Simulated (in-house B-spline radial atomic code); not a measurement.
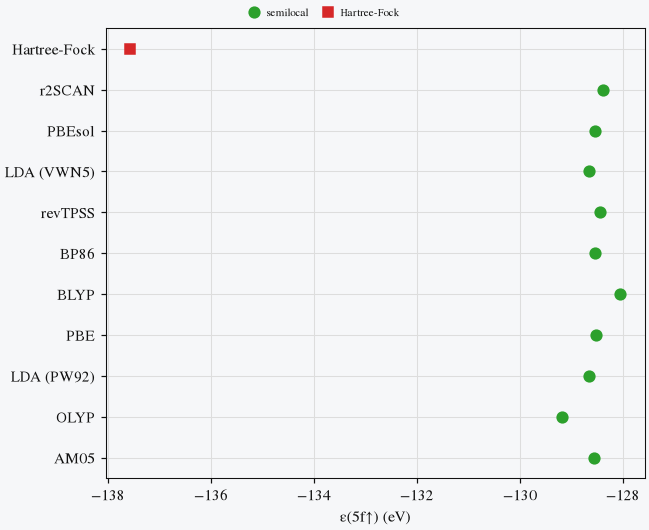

Am⁹⁺ (Z = 95, 86 electrons); electrons: [Xe] 4f14 5d10 5f3 6s2 6p3 (high spin). All runs are scalar-relativistic, spin-polarised and spherical, computed with an in-house B-spline radial code (spin-free X2C). Hartree-Fock is the average over the configuration. The plot shows the eigenvalue (eV) of the 5f up orbital by 11 methods.

Q: How much do the methods differ, and in which order?

A: The deepest is Hartree-Fock (−137.6) and the shallowest BLYP (−128.0), a spread of 9.52 eV. In order (eV): Hartree-Fock (−137.6), OLYP (−129.2), LDA (VWN5) (−128.7), LDA (PW92) (−128.6), AM05 (−128.6), BP86 (−128.5), PBEsol (−128.5), PBE (−128.5), revTPSS (−128.4), r2SCAN (−128.4), BLYP (−128.0). On the whole, exact exchange removes self-interaction and deepens occupied levels.

Time and hardware: 11 timed runs behind this took 0.22 to 0.44 s of wall time each (median 0.23 s), on one thread (processor not recorded).
